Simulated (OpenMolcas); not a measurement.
Rn²⁺: multiconfigurational calculation

- system: Rn²⁺.
- method: state-averaged SS-RASPT2, IPEA shift 0.75, imaginary shift 0.05 hartree, closed shells 5d correlated, active space 6 electrons in the shells 6s 6p 6d; RAS3 6d with at most 2 electrons, basis ANO-R1, X2C scalar Hamiltonian, spin-orbit coupling by RASSI with atomic mean-field integrals (OpenMolcas)

Summary:

| quantity | value |
| --- | --- |
| outcome | converged |
| lowest level | 6s² 6p⁴ ³P₂ |
| first excited level | 6s² 6p⁴ J = 0 (even, mixed, level 2), 11,902 cm⁻¹ |
| energy of the lowest spin-free term | −23555.64709 hartree |
| energy of the lowest spin-orbit level | −23555.73037 hartree |
| CASPT2 correlation energy | −0.3317 hartree |
| largest spread among components of a term | 29.7 cm⁻¹ |
| lowest reference weight | 0.939 |
| hardware | 1 thread of Arm Neoverse V1, 24 GiB of memory available, shared host |
| wall time | 9.7 s |

Notes:

The run is of multi-state type; this report uses its single-state energies. Caveats: extra active shells serve correlation only, their own levels not computed; spin-orbit splittings of 6p ions too small; only configurations of the active space are included.

Input file:
```
&GATEWAY
Coord
1

Rn 0.0 0.0 0.0
Basis=ANO-R1
Group=XYZ
NoMove
AngMom=0.0 0.0 0.0
AMFI
&SEWARD
&RASSCF
FileOrb=start.orb
Symmetry=1
Spin=3
nActEl=6 0 0
Inactive=20 19
Ras2=1 3
CIRoot=3 3 1
SDav=3
CIMx=300
Iter=120 100
PrWF=0.3
OrbListing=Nothing
MaxOrb=0
Atom
>>> COPY $Project.JobIph JOBPRE
&RASSCF
FileOrb=start.orb
Symmetry=1
Spin=3
nActEl=6 0 2
Inactive=20 19
Ras2=1 3
Ras3=5 0
CIRoot=3 3 1
SDav=333
CIMx=300
Iter=120 100
PrWF=0.3
OrbListing=Nothing
MaxOrb=0
Thrs=2.0e-7 1.0e-1 5.0e-4
Atom
>>> COPY $Project.JobIph JOB001
&RASSCF
FileOrb=start.orb
Symmetry=1
Spin=1
nActEl=6 0 2
Inactive=20 19
Ras2=1 3
Ras3=5 0
CIRoot=19 19 1
SDav=292
CIMx=300
Iter=120 100
PrWF=0.3
OrbListing=Nothing
MaxOrb=0
Thrs=2.0e-7 1.0e-1 5.0e-4
Atom
CIOnly
>>> COPY $Project.JobIph JOB002
&RASSCF
FileOrb=start.orb
Symmetry=2
Spin=3
nActEl=6 0 2
Inactive=20 19
Ras2=1 3
Ras3=5 0
CIRoot=3 3 1
SDav=378
CIMx=300
Iter=120 100
PrWF=0.3
OrbListing=Nothing
MaxOrb=0
Thrs=2.0e-7 1.0e-1 5.0e-4
Atom
>>> COPY $Project.JobIph JOB003
&RASSCF
FileOrb=start.orb
Symmetry=2
Spin=1
nActEl=6 0 2
Inactive=20 19
Ras2=1 3
Ras3=5 0
CIRoot=15 15 1
SDav=268
CIMx=300
Iter=120 100
PrWF=0.3
OrbListing=Nothing
MaxOrb=0
Thrs=2.0e-7 1.0e-1 5.0e-4
Atom
CIOnly
>>> COPY $Project.JobIph JOB004
&RASSI
NrOfJobIphs=4 3 6 3 3
1 2 3
1 2 3 4 5 6
1 2 3
1 2 3
IphNames
JOB001
JOB002
JOB003
JOB004
EJob
SpinOrbit
DIPRint=1.0
SOCoupling=1000.0
Subsets=2
MEES
Property=10
'ANGMOM' 1 'ANGMOM' 2 'ANGMOM' 3 'MLTPL  1' 1 'MLTPL  1' 2 'MLTPL  1' 3
'AMFI' 1 'AMFI' 2 'AMFI' 3 'MLTPL  2' 6
SOProperty=3
'ANGMOM' 1 'ANGMOM' 2 'ANGMOM' 3
>>> COPY JOB001 $Project.JobIph
&CASPT2
Multistate=3 1 2 3
Frozen=15 19
IPEA=0.75
Imaginary=0.05
MaxIter=60
WThr=0.0 0.3 0.05
PrWF=0.5
NoMix
>>> COPY JOB002 $Project.JobIph
&CASPT2
Multistate=6 1 2 3 4 5 6
Frozen=15 19
IPEA=0.75
Imaginary=0.05
MaxIter=60
WThr=0.0 0.3 0.05
PrWF=0.5
NoMix
>>> COPY JOB003 $Project.JobIph
&CASPT2
Multistate=3 1 2 3
Frozen=15 19
IPEA=0.75
Imaginary=0.05
MaxIter=60
WThr=0.0 0.3 0.05
PrWF=0.5
NoMix
>>> COPY JOB004 $Project.JobIph
&CASPT2
Multistate=3 1 2 3
Frozen=15 19
IPEA=0.75
Imaginary=0.05
MaxIter=60
WThr=0.0 0.3 0.05
PrWF=0.5
NoMix
```

The file start.orb holds starting orbitals from an earlier step. A driver script formed the levels outside the program, from RASSI's spin-orbit matrix and the CASPT2 energies (for multi-state variants, the effective Hamiltonian), averaged over the components of each term or state. The log and the time are those of the CASPT2 step.

Command:
```bash
OMP_NUM_THREADS=1 MOLCAS_MEM=2252 MOLCAS_PROJECT=a pymolcas a.inp > a.log  # once for each step of the input, in one work folder
```

The program's output (extracts):
```
--- CASPT2 ---
Orbital specifications:
      -----------------------

      Symmetry species                           1   2
                                                ag  au
      Frozen orbitals                           15  19
      Inactive orbitals                          5   0
      Active orbitals                            6   3
      Secondary orbitals                         1  10
      Deleted orbitals                           0   0
      Number of basis functions                 27  32
Type of calculation                        MS-CASPT2
      Fock operator                              state-specific
      IPEA shift                                 0.75
      Real shift                                 0.00
      Imaginary shift                            0.05
      The input orbitals will be transformed to quasi-canonical
Reference energy:      -23555.3154407003
      E2 (Non-variational):      -0.3316256410
      Shift correction:          -0.0000249642
      E2 (Variational):          -0.3316506051
      Total energy:          -23555.6470913055
      Residual norm:              0.0000000617
      Reference weight:           0.94810
      Contributions to the CASPT2 correlation energy
      Active & Virtual Only:         -0.0122317878
      One Inactive Excited:          -0.1023246938
      Two Inactive Excited:          -0.2170691594
Reference energy:      -23555.3154407003
      E2 (Non-variational):      -0.3316272693
      Shift correction:          -0.0000249672
      E2 (Variational):          -0.3316522365
      Total energy:          -23555.6470929368
      Residual norm:              0.0000000618
      Reference weight:           0.94809
      Contributions to the CASPT2 correlation energy
      Active & Virtual Only:         -0.0122333087
      One Inactive Excited:          -0.1023248011
      Two Inactive Excited:          -0.2170691595
::    CASPT2 Root  1     Total energy: -23555.64709131
::    CASPT2 Root  2     Total energy: -23555.64709294
::    CASPT2 Root  3     Total energy: -23555.64709390
::    MS-CASPT2 Root  1     Total energy: -23555.64709390
::    MS-CASPT2 Root  2     Total energy: -23555.64709294
::    MS-CASPT2 Root  3     Total energy: -23555.64709131
--- CASPT2 ---
Orbital specifications:
      -----------------------

      Symmetry species                           1   2
                                                ag  au
      Frozen orbitals                           15  19
      Inactive orbitals                          5   0
      Active orbitals                            6   3
      Secondary orbitals                         1  10
      Deleted orbitals                           0   0
      Number of basis functions                 27  32
Type of calculation                        MS-CASPT2
      Fock operator                              state-specific
      IPEA shift                                 0.75
      Real shift                                 0.00
      Imaginary shift                            0.05
      The input orbitals will be transformed to quasi-canonical
Reference energy:      -23555.2665573771
      E2 (Non-variational):      -0.3319425339
      Shift correction:          -0.0000254067
      E2 (Variational):          -0.3319679406
      Total energy:          -23555.5985253177
      Residual norm:              0.0000000696
      Reference weight:           0.94784
      Contributions to the CASPT2 correlation energy
      Active & Virtual Only:         -0.0132918688
      One Inactive Excited:          -0.1015520190
      Two Inactive Excited:          -0.2170986461
Reference energy:      -23555.2665573771
      E2 (Non-variational):      -0.3319545223
      Shift correction:          -0.0000254062
      E2 (Variational):          -0.3319799285
      Total energy:          -23555.5985373056
      Residual norm:              0.0000000671
      Reference weight:           0.94783
      Contributions to the CASPT2 correlation energy
      Active & Virtual Only:         -0.0133034911
      One Inactive Excited:          -0.1015529365
      Two Inactive Excited:          -0.2170980947
::    CASPT2 Root  1     Total energy: -23555.59852532
::    CASPT2 Root  2     Total energy: -23555.59853731
::    CASPT2 Root  3     Total energy: -23555.59840177
::    CASPT2 Root  4     Total energy: -23555.59847955
::    CASPT2 Root  5     Total energy: -23555.59852233
::    CASPT2 Root  6     Total energy: -23555.52969092
::    MS-CASPT2 Root  1     Total energy: -23555.59893595
::    MS-CASPT2 Root  2     Total energy: -23555.59878580
::    MS-CASPT2 Root  3     Total energy: -23555.59856881
::    MS-CASPT2 Root  4     Total energy: -23555.59826509
::    MS-CASPT2 Root  5     Total energy: -23555.59795010
::    MS-CASPT2 Root  6     Total energy: -23555.52965144
--- CASPT2 ---
Orbital specifications:
      -----------------------

      Symmetry species                           1   2
                                                ag  au
      Frozen orbitals                           15  19
      Inactive orbitals                          5   0
      Active orbitals                            6   3
      Secondary orbitals                         1  10
      Deleted orbitals                           0   0
      Number of basis functions                 27  32
Type of calculation                        MS-CASPT2
      Fock operator                              state-specific
      IPEA shift                                 0.75
      Real shift                                 0.00
      Imaginary shift                            0.05
      The input orbitals will be transformed to quasi-canonical
Reference energy:      -23554.7716685603
      E2 (Non-variational):      -0.3197363289
      Shift correction:          -0.0000366699
      E2 (Variational):          -0.3197729988
      Total energy:          -23555.0914415590
      Residual norm:              0.0000004954
      Reference weight:           0.94776
      Contributions to the CASPT2 correlation energy
      Active & Virtual Only:         -0.0118181590
      One Inactive Excited:          -0.0922356074
      Two Inactive Excited:          -0.2156825625
Reference energy:      -23554.7716685602
      E2 (Non-variational):      -0.3197530277
      Shift correction:          -0.0000365341
      E2 (Variational):          -0.3197895619
      Total energy:          -23555.0914581221
      Residual norm:              0.0000004696
      Reference weight:           0.94775
      Contributions to the CASPT2 correlation energy
      Active & Virtual Only:         -0.0118203325
      One Inactive Excited:          -0.0922501394
      Two Inactive Excited:          -0.2156825559
::    CASPT2 Root  1     Total energy: -23555.09144156
::    CASPT2 Root  2     Total energy: -23555.09145812
::    CASPT2 Root  3     Total energy: -23555.09144328
::    MS-CASPT2 Root  1     Total energy: -23555.09145812
::    MS-CASPT2 Root  2     Total energy: -23555.09144328
::    MS-CASPT2 Root  3     Total energy: -23555.09144156
--- CASPT2 ---
Orbital specifications:
      -----------------------

      Symmetry species                           1   2
                                                ag  au
      Frozen orbitals                           15  19
      Inactive orbitals                          5   0
      Active orbitals                            6   3
      Secondary orbitals                         1  10
      Deleted orbitals                           0   0
      Number of basis functions                 27  32
Type of calculation                        MS-CASPT2
      Fock operator                              state-specific
      IPEA shift                                 0.75
      Real shift                                 0.00
      Imaginary shift                            0.05
      The input orbitals will be transformed to quasi-canonical
Reference energy:      -23554.6450946169
      E2 (Non-variational):      -0.3354960506
      Shift correction:           0.0003381521
      E2 (Variational):          -0.3351578985
      Total energy:          -23554.9802525154
      Residual norm:              0.0000002794
      Reference weight:           0.93885
      Contributions to the CASPT2 correlation energy
      Active & Virtual Only:         -0.0121913069
      One Inactive Excited:          -0.1077120684
      Two Inactive Excited:          -0.2155926753
Reference energy:      -23554.6450946169
      E2 (Non-variational):      -0.3355223548
      Shift correction:           0.0003386812
      E2 (Variational):          -0.3351836736
      Total energy:          -23554.9802782905
      Residual norm:              0.0000002820
      Reference weight:           0.93878
      Contributions to the CASPT2 correlation energy
      Active & Virtual Only:         -0.0121885593
      One Inactive Excited:          -0.1077411424
      Two Inactive Excited:          -0.2155926532
::    CASPT2 Root  1     Total energy: -23554.98025252
::    CASPT2 Root  2     Total energy: -23554.98027829
::    CASPT2 Root  3     Total energy: -23554.98023532
::    MS-CASPT2 Root  1     Total energy: -23554.98027829
::    MS-CASPT2 Root  2     Total energy: -23554.98025252
::    MS-CASPT2 Root  3     Total energy: -23554.98023532
```

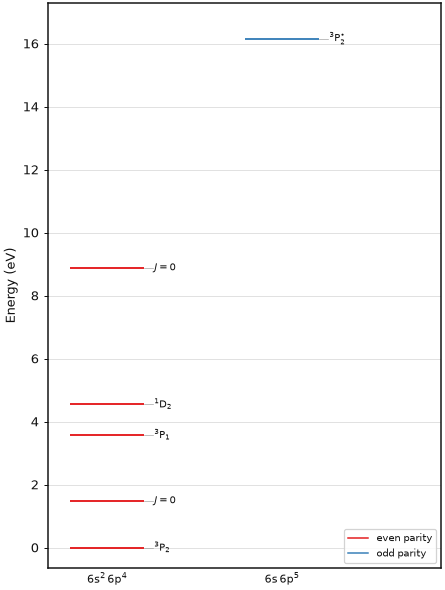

*Level diagram of Rn²⁺.*

The lowest level is 6s² 6p⁴ ³P₂. The first excited level, 6s² 6p⁴ J = 0 (even, mixed, level 2), lies at 1.48 eV. Among those computed, the lowest level of opposite parity, 6s 6p⁵ ³P°₂, is at 16.2 eV. The leading LS term holds 78 % of a level on average. The ground level has g = 1.396. Spin-orbit coupling puts the ground level 2.27 eV below the lowest spin-free term.

| Configuration | Level | E (eV) | Landé g |
| --- | --- | --- | --- |
| 6s² 6p⁴ | ³P₂ | 0 | 1.396 |
| 6s² 6p⁴ | J = 0 (even, mixed) | 1.476 | – |
| 6s² 6p⁴ | ³P₁ | 3.576 | 1.501 |
| 6s² 6p⁴ | ¹D₂ | 4.545 | 1.105 |
| 6s² 6p⁴ | J = 0 (even, mixed) | 8.871 | – |
| 6s 6p⁵ | ³P°₂ | 16.15 | 1.501 |
